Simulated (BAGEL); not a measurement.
# BPNH3Cl (SMILES [NH]B(P)Cl) at UHF/STO-3G (density fitting with qzvpp-jkfit)

What is the vertical ionisation energy of BPNH3Cl at UHF/STO-3G (density fitting with qzvpp-jkfit)? 

Program for the calculation: BAGEL 1.2.2.

32 further runs of the same task are left out: 32 set aside as unsound or not needed.

## 1. The molecule

BPNH3Cl has 7 atoms, charge 0, and is taken as a doublet. SMILES: `[NH]B(P)Cl`. The shape is that of a GFN2-xTB optimisation. This is one conformer, not always the lowest.

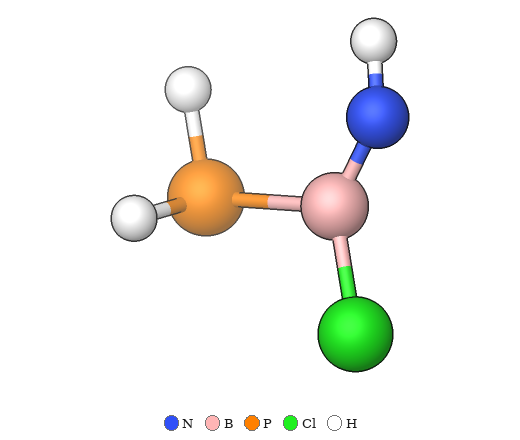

Viewed from a chosen angle; nitrogen blue, boron pink, phosphorus orange, chlorine green, hydrogen white.

## 2. A single-point energy at UHF/STO-3G (density fitting with qzvpp-jkfit)

Contents of job.json:

```json
{ "bagel" : [

{
  "title" : "molecule",
  "basis" : "sto-3g",
  "df_basis" : "qzvpp-jkfit",
  "angstrom" : true,
  "geometry" : [
    { "atom" : "N", "xyz" : [   -0.785510,    1.082410,   -0.724090 ] },
    { "atom" : "B", "xyz" : [   -0.724020,   -0.173150,   -0.395960 ] },
    { "atom" : "P", "xyz" : [    0.585420,   -0.644320,    1.113380 ] },
    { "atom" : "Cl", "xyz" : [   -1.425810,   -1.604560,   -1.018610 ] },
    { "atom" : "H", "xyz" : [   -0.456680,    1.970710,   -0.416170 ] },
    { "atom" : "H", "xyz" : [    1.270710,    0.566250,    1.185630 ] },
    { "atom" : "H", "xyz" : [    1.535900,   -1.197350,    0.255820 ] }
  ]
},
{ "title" : "uhf", "nopen" : 1 },
{ "title" : "print", "file" : "orbitals.molden", "orbitals" : true }

]}
```

The run is started by

```bash
BAGEL_NUM_THREADS=1 BAGEL job.json > job.out
```

The log of the run:

```text
* using 1 threads per process

  ===============================================================
  ===============================================================

  *** Geometry ***

  { "atom" : "N", "xyz" : [     -1.484399,      2.045458,     -1.368332 ] },
  { "atom" : "B", "xyz" : [     -1.368200,     -0.327206,     -0.748256 ] },
  { "atom" : "P", "xyz" : [      1.106283,     -1.217588,      2.103983 ] },
  { "atom" : "Cl", "xyz" : [     -2.694390,     -3.032179,     -1.924894 ] },
  { "atom" : "H", "xyz" : [     -0.863000,      3.724102,     -0.786447 ] },
  { "atom" : "H", "xyz" : [      2.401294,      1.070057,      2.240516 ] },
  { "atom" : "H", "xyz" : [      2.902430,     -2.262664,      0.483430 ] },

  Number of auxiliary basis functions:      462

  Since a DF basis is specified, we compute 2- and 3-index integrals:
    o Being stored without compression. Storage requirement is 0.004 GB

  Number of basis functions:       31
  Number of electrons      :       47

    * METHOD: MOLECULE                             0.15

  *** Open-shell HF ***

  === Nuclear Repulsion ===
   176.8321595676

      * DIIS with orbital gradients will be used.

  === UHF iteration (sto-3g) ===
      0       -871.21152885          0.03449183           0.05
      1       -871.28565222          0.02740330           0.05
      2       -871.32170691          0.01576413           0.05
      3       -871.34526491          0.00364468           0.05
      4       -871.35289552          0.00297769           0.05
      5       -871.36033353          0.00141945           0.05
      6       -871.36030294          0.00121055           0.05
      7       -871.36097639          0.00023462           0.05
      8       -871.36104885          0.00017410           0.05
      9       -871.36109055          0.00014313           0.05
     10       -871.36111186          0.00010592           0.05
     11       -871.36112665          0.00006139           0.05
     12       -871.36113208          0.00002290           0.05
     13       -871.36113365          0.00000658           0.05
     14       -871.36113402          0.00000453           0.05
     15       -871.36113419          0.00000365           0.05
     16       -871.36113431          0.00000202           0.05
     17       -871.36113433          0.00000081           0.05
     18       -871.36113433          0.00000063           0.05
     19       -871.36113433          0.00000048           0.05
     20       -871.36113433          0.00000018           0.05
     21       -871.36113433          0.00000007           0.05
     22       -871.36113433          0.00000004           0.05
     23       -871.36113433          0.00000002           0.05
     24       -871.36113433          0.00000001           0.05
    * SCF iteration converged.

    * S^2 (UHF) is 0.7928

    * Permanent dipole moment:
           (   -0.442519,    -1.218929,    -0.192675) a.u.

    * METHOD: UHF                                  1.30

    * METHOD: PRINT                                0.00

  ===============================================================
```

It took 1.6 s on 1 thread of Arm Neoverse V2, shared host.

## 3. The singlet cation, same level

Contents of job.json:

```json
{ "bagel": [

{
  "title": "molecule",
  "basis": "sto-3g",
  "df_basis": "qzvpp-jkfit",
  "angstrom": "true",
  "geometry": [
    { "atom": "N", "xyz": [   -0.785510,    1.082410,   -0.724090 ] },
    { "atom": "B", "xyz": [   -0.724020,   -0.173150,   -0.395960 ] },
    { "atom": "P", "xyz": [    0.585420,   -0.644320,    1.113380 ] },
    { "atom": "Cl", "xyz": [   -1.425810,   -1.604560,   -1.018610 ] },
    { "atom": "H", "xyz": [   -0.456680,    1.970710,   -0.416170 ] },
    { "atom": "H", "xyz": [    1.270710,    0.566250,    1.185630 ] },
    { "atom": "H", "xyz": [    1.535900,   -1.197350,    0.255820 ] }
  ]
},
{ "title": "hf", "charge": 1 },
{ "title": "print", "file": "orbitals.molden", "orbitals": "true" }

]}
```

The run is started by

```bash
BAGEL_NUM_THREADS=1 BAGEL job.json > job.out
```

The log of the run:

```text
* using 1 threads per process

  ===============================================================
  ===============================================================

  *** Geometry ***

  { "atom" : "N", "xyz" : [     -1.484399,      2.045458,     -1.368332 ] },
  { "atom" : "B", "xyz" : [     -1.368200,     -0.327206,     -0.748256 ] },
  { "atom" : "P", "xyz" : [      1.106283,     -1.217588,      2.103983 ] },
  { "atom" : "Cl", "xyz" : [     -2.694390,     -3.032179,     -1.924894 ] },
  { "atom" : "H", "xyz" : [     -0.863000,      3.724102,     -0.786447 ] },
  { "atom" : "H", "xyz" : [      2.401294,      1.070057,      2.240516 ] },
  { "atom" : "H", "xyz" : [      2.902430,     -2.262664,      0.483430 ] },

  Number of auxiliary basis functions:      462

  Since a DF basis is specified, we compute 2- and 3-index integrals:
    o Being stored without compression. Storage requirement is 0.004 GB

  Number of basis functions:       31
  Number of electrons      :       47

    * METHOD: MOLECULE                             0.15

  *** RHF ***

  === Nuclear Repulsion ===
   176.8321595676

      * DIIS with orbital gradients will be used.

  === RHF iteration (sto-3g) ===
      0       -870.90205666          0.02153064           0.02
      1       -870.94491302          0.02305994           0.02
      2       -871.05686139          0.00238332           0.02
      3       -871.06067121          0.00152358           0.02
      4       -871.06235368          0.00061301           0.02
      5       -871.06280069          0.00024782           0.02
      6       -871.06286737          0.00005385           0.02
      7       -871.06287076          0.00002758           0.02
      8       -871.06287190          0.00001791           0.02
      9       -871.06287238          0.00001447           0.02
     10       -871.06287265          0.00001057           0.02
     11       -871.06287290          0.00000603           0.02
     12       -871.06287300          0.00000239           0.02
     13       -871.06287301          0.00000095           0.02
     14       -871.06287301          0.00000048           0.02
     15       -871.06287301          0.00000025           0.02
     16       -871.06287301          0.00000017           0.02
     17       -871.06287301          0.00000009           0.02
     18       -871.06287301          0.00000006           0.02
     19       -871.06287301          0.00000004           0.02
     20       -871.06287301          0.00000002           0.02
     21       -871.06287301          0.00000001           0.02
     22       -871.06287301          0.00000001           0.02
    * SCF iteration converged.

    * Permanent dipole moment:
           (   -1.537705,    -1.690839,    -1.132759) a.u.

    * METHOD: HF                                   0.62

    * METHOD: PRINT                                0.00

  ===============================================================
```

Run time: 0.95 s. Hardware: 1 thread of Arm Neoverse V2, shared host.

## 4. What came out

At UHF/STO-3G (density fitting with qzvpp-jkfit):

| quantity | value |
| --- | --- |
| doublet BPNH3Cl: total energy | -871.36113 Eh |
| doublet BPNH3Cl: dipole moment | 3.33 D |
| doublet BPNH3Cl: ⟨S²⟩ | 0.793 |
| singlet cation: total energy | -871.06287 Eh |
| singlet cation: HOMO energy | -15.80 eV |
| singlet cation: LUMO energy | -6.38 eV |
| singlet cation: HOMO–LUMO gap | 9.42 eV |
| vertical ionisation energy (to the singlet cation) | 8.116 eV |

The vertical ionisation energy comes to 8.12 eV (783 kJ/mol). Only the singlet of the ionised species was computed; a triplet could lie lower. In a minimal basis such a difference can be off by several eV, whatever the method.
